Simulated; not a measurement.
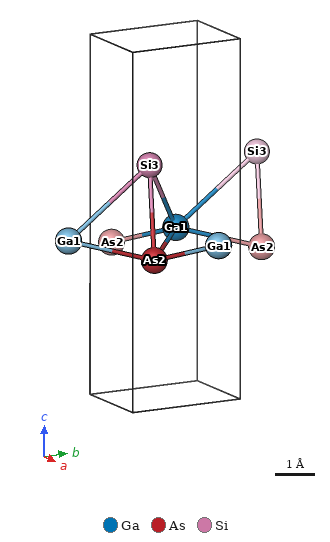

**Figure 1.** The input geometry (ball-and-stick view of the cell of the calculation, with the vacuum cut short, seen slightly off an axis; neighbours outside the cell are drawn fainter; atoms are numbered from 1 in the order of the input). An atom can appear more than once, as a periodic image. Near neighbours in the periodic cell (some may lie outside the picture): Ga has 3 As at 2.40 Å and 2 Si at 2.69 to 3.01 Å; As has 3 Ga at 2.40 Å and 1 Si at 2.49 Å; Si has 1 As at 2.49 Å and 2 Ga at 2.69 to 3.01 Å.

# Geometry relaxation of GaSiAs (part 1 of 3)

- system: GaSiAs (slab, 3 atoms in the cell)
- method: DFT PBE+D3(BJ), scalar-relativistic, plane waves, PAW, PAW set soft_1, spin-polarised

The input holds or restrains some coordinates. Forces given for the steps count only the free coordinates. Figures and captions count atoms from 1; the log counts them from 0 in places.

## Output
```
Engine: dft, x86_64-unknown-linux-gnu
Pseudopotentials: kind: paw
Pseudopotential: Ga, paw, valence charge 13, recommended cutoff 420 eV (normal), [file]
Pseudopotential: As, paw, valence charge 15, recommended cutoff 420 eV (normal), [file]
Pseudopotential: Si, paw, valence charge 4, recommended cutoff 420 eV (normal), [file]
Functional definition: PBE
  parameter kappa = 0.804
  parameter beta = 0.06672455060314922
  exchange = pbe_x(kappa = kappa, mu = beta*pi^2/3)
  correlation = pbe_c(beta = beta)
Crystal: 3 atoms, lattice volume = 225.616 Å³
Basis set: ecut = 420 eV, 4421 PW (Γ), exchange–correlation on 54×54×216 points (8 copies of the dense FFT grid, shifted against one another)
Bands: 21, of which v1, the nominal top of the filled ones, is band 16 counted from 1 (15 counted from 0)
Symmetry: 1 space group operations
k-points: 41 of 81 (time reversal used)
Non-local potential: Ga, projectors of the file, l = 0: 2, l = 1: 2, l = 2: 3, l = 3: 1
Non-local potential: As, projectors of the file, l = 0: 2, l = 1: 2, l = 2: 3, l = 3: 1
Non-local potential: Si, projectors of the file, l = 0: 2, l = 1: 2, l = 2: 1
PAW form: soft (Blöchl's): semilocal exchange-correlation on the pseudo side does not see the compensation charge
PAW one-centre angular grid: Ga, 590 points (default); XC on 64 Gauss nodes
PAW one-centre angular grid: As, 590 points (default); XC on 64 Gauss nodes
PAW one-centre angular grid: Si, 110 points (default); XC on 64 Gauss nodes
Initial density: superposition of atomic densities (neutral atoms: chi_scale 0, normalization atom)
Starting moments: Σ|m| = 2 μB on 1 of 3 sites
Initial wavefunctions: pseudopotential atomic-orbital guess
Functional: x = pbe(κ = 0.804, μ = 0.2195149727645171), c = pbe(β = 0.06672455060314922)
iter 1 solved again at ethr=2.26e-3 eV; its pass at ethr=3.10e-3 eV (dr2=7.25e-1 eV) is discarded
SCF iter   1: F=—  HF=-9273.345853 eV  |F-HF|=—  |Δ(HF+E_count)|=         —  Δρ=1.32e-2 (↑1.25e-2 ↓1.32e-2)  dr2=7.44e-1  dr2_m=2.03e-1  M=0.612 μB ∫|m|=0.733 μB  β_m=0.30  ethr=2.26e-3  p=0.000 e·Å  D=1.31e-6 V/Å  ΔV_dip=-0.00 eV  dr2_dipole=2.81e-3  V_vac-E_F(+/−)=5.45/5.45 eV  ⟨swp⟩=1.0  Hψ=12552  notcnv=0
efield: sawtooth ramp at fractional position 0.8046 (placed from the atoms, in the widest stretch of the axis that holds none; the zero of the levels goes with the place), width 0.0400; the density the first Hamiltonian is built on has a dipole p = 0.000 e·Å; the dipole correction subtracts the counter field D = 1.31e-6 V/Å, which shifts the + side's vacuum level by -0.00 eV against the − side's; the planar-averaged density in the ramp window peaks in size at 4.8e-6 e/Å³
preconditioner: auto → LDOS  [metal: Δε(μ)=0.020 eV  Ē_g=12.606 eV  σ=0.050 eV  W_gap=0.22  n_scr=40 (ndim 8)  ℏωp=11.6 eV  f_vac=0.604  D(μ)=1.26/eV (n_scr^D=4)]
spin=Collinear: LDOS preconditioning applied to the charge; magnetization (m = ρ↑ − ρ↓) channel mixes plain (no charge-response kernel on spin).
SCF iter   2: F=—  HF=-9273.426454 eV  |F-HF|=—  |Δ(HF+E_count)|=   8.06e-2  Δρ=9.74e-3 (↑9.34e-3 ↓9.74e-3)  dr2=3.05e-1  dr2_m=1.16e-1  M=0.555 μB ∫|m|=0.646 μB  β_m=0.30  ethr=2.26e-3  p=-0.010 e·Å  D=-7.99e-3 V/Å  ΔV_dip=0.13 eV  dr2_dipole=1.28e-3  V_vac-E_F(+/−)=5.11/4.98 eV  ⟨swp⟩=2.4  Hψ=2286  notcnv=0  defer=4  κ⁻¹=1.0e0(r=1)
SCF iter   3: F=—  HF=-9273.501904 eV  |F-HF|=—  |Δ(HF+E_count)|=   7.55e-2  Δρ=6.21e-3 (↑6.14e-3 ↓6.21e-3)  dr2=3.28e-2  dr2_m=6.89e-2  M=0.472 μB ∫|m|=0.552 μB  β_m=0.30  ethr=9.55e-4  p=-0.027 e·Å  D=-2.13e-2 V/Å  ΔV_dip=0.34 eV  dr2_dipole=2.29e-4  V_vac-E_F(+/−)=4.68/4.34 eV  ⟨swp⟩=3.5  Hψ=3145  notcnv=0  defer=18  κ⁻¹=1.7e-2(r=2)
SCF iter   4: F=—  HF=-9273.573926 eV  |F-HF|=—  |Δ(HF+E_count)|=   7.20e-2  Δρ=4.47e-3 (↑4.44e-3 ↓4.47e-3)  dr2=2.60e-3  dr2_m=4.04e-2  M=0.429 μB ∫|m|=0.490 μB  β_m=0.30  ethr=1.02e-4  p=-0.028 e·Å  D=-2.26e-2 V/Å  ΔV_dip=0.36 eV  dr2_dipole=4.66e-5  V_vac-E_F(+/−)=4.64/4.28 eV  ⟨swp⟩=2.1  Hψ=3262  notcnv=0  defer=49  κ⁻¹=3.8e-3(r=3)
SCF iter   5: F=—  HF=-9273.615845 eV  |F-HF|=—  |Δ(HF+E_count)|=   4.19e-2  Δρ=3.45e-3 (↑3.45e-3 ↓3.40e-3)  dr2=7.80e-4  dr2_m=2.40e-2  M=0.390 μB ∫|m|=0.437 μB  β_m=0.30  ethr=8.14e-6  p=-0.030 e·Å  D=-2.40e-2 V/Å  ΔV_dip=0.39 eV  dr2_dipole=3.76e-6  V_vac-E_F(+/−)=4.62/4.23 eV  ⟨swp⟩=2.0  Hψ=2685  notcnv=0  defer=49  κ⁻¹=1.3e-3(r=4)
SCF iter   6: F=—  HF=-9273.641644 eV  |F-HF|=—  |Δ(HF+E_count)|=   2.58e-2  Δρ=2.75e-3 (↑2.75e-3 ↓2.70e-3)  dr2=2.32e-4  dr2_m=1.53e-2  M=0.342 μB ∫|m|=0.379 μB  β_m=0.30  ethr=2.44e-6  p=-0.030 e·Å  D=-2.44e-2 V/Å  ΔV_dip=0.39 eV  dr2_dipole=3.23e-7  V_vac-E_F(+/−)=4.62/4.23 eV  ⟨swp⟩=2.0  Hψ=2315  notcnv=0  defer=49  κ⁻¹=1.5e-4(r=5)
SCF iter   7: F=—  HF=-9273.658382 eV  |F-HF|=—  |Δ(HF+E_count)|=   1.67e-2  Δρ=2.22e-3 (↑2.22e-3 ↓2.15e-3)  dr2=1.35e-4  dr2_m=9.86e-3  M=0.301 μB ∫|m|=0.331 μB  β_m=0.61  ethr=7.24e-7  p=-0.031 e·Å  D=-2.45e-2 V/Å  ΔV_dip=0.39 eV  dr2_dipole=1.81e-5  V_vac-E_F(+/−)=4.61/4.22 eV  ⟨swp⟩=3.0  Hψ=2667  notcnv=0  defer=49
Mixer restart at iter 7: flushing history
spin-set hold released at iteration 7 (site moments contracting): the magnetisation degrees of freedom join the quasi-Newton model from the next iteration; the mixer history was flushed
SCF iter   8: F=—  HF=-9273.678829 eV  |F-HF|=—  |Δ(HF+E_count)|=   2.04e-2  Δρ=1.49e-3 (↑1.49e-3 ↓1.34e-3)  dr2=9.19e-4  dr2_m=4.09e-3  M=0.220 μB ∫|m|=0.239 μB  β_m=0.60  ethr=4.22e-7  p=-0.030 e·Å  D=-2.44e-2 V/Å  ΔV_dip=0.39 eV  dr2_dipole=1.36e-4  V_vac-E_F(+/−)=4.60/4.21 eV  ⟨swp⟩=3.0  Hψ=2891  notcnv=0  defer=49
density mixer auto → msr1: a metal under ldos (density of states about μ 0.63 of a free-electron gas's, 40 screened modes)
SCF iter   9: F=—  HF=-9273.694870 eV  |F-HF|=—  |Δ(HF+E_count)|=   1.60e-2  Δρ=4.93e-4 (↑4.93e-4 ↓4.12e-4)  dr2=3.30e-4  dr2_m=3.93e-4  M=0.062 μB ∫|m|=0.073 μB  β_m=0.80  ethr=4.22e-7  p=-0.030 e·Å  D=-2.39e-2 V/Å  ΔV_dip=0.38 eV  dr2_dipole=1.75e-5  V_vac-E_F(+/−)=4.59/4.20 eV  ⟨swp⟩=3.8  Hψ=4328  notcnv=0  defer=56
SCF iter  10: F=—  HF=-9273.697057 eV  |F-HF|=—  |Δ(HF+E_count)|=   2.19e-3  Δρ=1.92e-4 (↑1.55e-4 ↓1.92e-4)  dr2=1.16e-4  dr2_m=4.91e-5  M=0.014 μB ∫|m|=0.022 μB  β_m=0.78  ethr=4.22e-7  p=-0.030 e·Å  D=-2.43e-2 V/Å  ΔV_dip=0.39 eV  dr2_dipole=8.86e-7  V_vac-E_F(+/−)=4.60/4.21 eV  ⟨swp⟩=3.1  Hψ=3588  notcnv=0  defer=54
SCF iter  11: F=—  HF=-9273.697198 eV  |F-HF|=—  |Δ(HF+E_count)|=   1.40e-4  Δρ=8.32e-5 (↑7.98e-5 ↓8.32e-5)  dr2=2.00e-5  dr2_m=1.23e-5  M=0.011 μB ∫|m|=0.015 μB  β_m=0.89  ethr=3.62e-7  p=-0.030 e·Å  D=-2.45e-2 V/Å  ΔV_dip=0.39 eV  dr2_dipole=4.08e-6  V_vac-E_F(+/−)=4.59/4.20 eV  ⟨swp⟩=2.7  Hψ=2942  notcnv=0  defer=53
SCF iter  12: F=—  HF=-9273.697257 eV  |F-HF|=—  |Δ(HF+E_count)|=   5.99e-5  Δρ=3.82e-5 (↑3.82e-5 ↓3.74e-5)  dr2=3.15e-6  dr2_m=2.58e-6  M=0.006 μB ∫|m|=0.007 μB  β_m=0.95  ethr=4.88e-8  p=-0.030 e·Å  D=-2.42e-2 V/Å  ΔV_dip=0.39 eV  dr2_dipole=4.72e-8  V_vac-E_F(+/−)=4.59/4.20 eV  ⟨swp⟩=11.8  Hψ=9175  notcnv=0
SCF iter  13: F=—  HF=-9273.697270 eV  |F-HF|=—  |Δ(HF+E_count)|=   1.30e-5  Δρ=1.80e-5 (↑1.35e-5 ↓1.80e-5)  dr2=1.76e-6  dr2_m=3.30e-7  M=0.002 μB ∫|m|=0.002 μB  β_m=0.86  ethr=9.84e-9  p=-0.030 e·Å  D=-2.44e-2 V/Å  ΔV_dip=0.39 eV  dr2_dipole=5.28e-7  V_vac-E_F(+/−)=4.59/4.20 eV  ⟨swp⟩=8.1  Hψ=7753  notcnv=0
SCF iter  14: F=—  HF=-9273.697271 eV  |F-HF|=—  |Δ(HF+E_count)|=   7.58e-7  Δρ=8.82e-6 (↑8.82e-6 ↓7.21e-6)  dr2=1.02e-7  dr2_m=1.04e-7  M=0.001 μB ∫|m|=0.001 μB  β_m=0.86  ethr=5.49e-9  p=-0.030 e·Å  D=-2.43e-2 V/Å  ΔV_dip=0.39 eV  dr2_dipole=1.62e-9  V_vac-E_F(+/−)=4.59/4.20 eV  ⟨swp⟩=5.9  Hψ=6517  notcnv=0
SCF iter  15: F=—  HF=-9273.697272 eV  |F-HF|=—  |Δ(HF+E_count)|=   4.53e-7  Δρ=4.10e-6 (↑3.09e-6 ↓4.10e-6)  dr2=5.23e-8  dr2_m=1.57e-8  M=0.000 μB ∫|m|=0.000 μB  β_m=0.81  ethr=3.20e-10  p=-0.030 e·Å  D=-2.43e-2 V/Å  ΔV_dip=0.39 eV  dr2_dipole=8.12e-9  V_vac-E_F(+/−)=4.59/4.20 eV  ⟨swp⟩=5.0  Hψ=5831  notcnv=0
SCF iter  16: F=-9273.697272 eV  HF=-9273.697272 eV  |F-HF|=9.92e-9  |Δ(HF+E_count)|=   4.79e-8  Δρ=1.50e-6 (↑1.38e-6 ↓1.50e-6)  dr2=3.47e-9  dr2_m=3.73e-9  M=0.000 μB ∫|m|=0.000 μB  ethr=1.63e-10  p=-0.030 e·Å  D=-2.43e-2 V/Å  ΔV_dip=0.39 eV  dr2_dipole=8.72e-12  V_vac-E_F(+/−)=4.59/4.20 eV  ⟨swp⟩=4.3  Hψ=4899  notcnv=0
WARN: the starting moments were not kept: the SCF closed with an absolute magnetisation of 2.4e-4 μB, where they sum to 2 μB in size (1 site). That is at most 0.1 of that sum. Measured as dr2_m measures the in/out step, that magnetisation stands 5.1e-9 eV from none, at or under the dr2_threshold of 1.6e-5 eV: it is no larger than a step whose dr2_m would equal this threshold. The system may hold no moment; this SCF shows only that its start led to no more than that. To try another start: raise the starting moments (crystal.atoms[].spin, magnetization.per_species, magnetization.initial_magnetization, or on a non-collinear deck that types none of these the spinor_matrix: blocks that start its atoms; where the total moment is fixed, keep their sum and leave initial_magnetization as it is; typed ones take the place of any that the run laid by itself, positive ones on a crystal's lanthanoids without a Hubbard term where scf.initial_density.shell_occupations: [] is typed) or, if the notice of its spin-set hold's release reads "site moments contracting" or "site moments show no strong build", lengthen the hold (scf.mixing.spin_hold: { on: { confirm: 4 } }). Each may lead to a state that holds a moment. A second SCF, from the converged charge density, with the starting moments and any scf.initial_density.shell_occupations laid on it anew, would have followed, and was not run: the deck does not ask for one (magnetization.retry_lost_moments is false, the default). To let it run, set magnetization.retry_lost_moments: true and run the deck again, where that key's refused combinations let it; where memory then withholds it, that run's warning says so.
SCF 1 converged in 16 iterations: F = -9273.697272 eV  dr2 = 3.47e-9
  greatest PAW one-centre occupation: 0.999 electrons in one spin orbital (limit 2), on the As atom at site 1 (counted from 0), in its partial waves of l = 2
relax step   1: F+E_penalty+E_count = -9273.69727173 eV  Δ(F+E_penalty+E_count) = +0.000e0 eV  max|allowed force component| = 2.162e-1 eV/Å  Δτ_max = 0.0000 Å  (16 SCF iters, dr2 threshold 1.56e-5 eV, accepted)
Initial density: handed on by an earlier stage of this run
Starting moments: Σ|m| = 2 μB on 1 of 3 sites; this step starts from the density that it was given
Initial wavefunctions: those handed on with the density
iter 1 solved again at ethr=3.02e-6 eV; its pass at ethr=3.10e-3 eV (dr2=9.65e-4 eV) is discarded
```

The PBE+D3(BJ) relaxation behind this (3 atoms in its input) took 85 s on one thread of Intel Xeon 6975P-C (Granite Rapids), with a peak memory of 0.68 GiB. Launch command: `dft run input.yaml --threads 1 --pin off --max-ram 3072MiB --backend cpu --events-out ev --progress --plain --runs-dir out`. The host was shared, and the program was a development build.
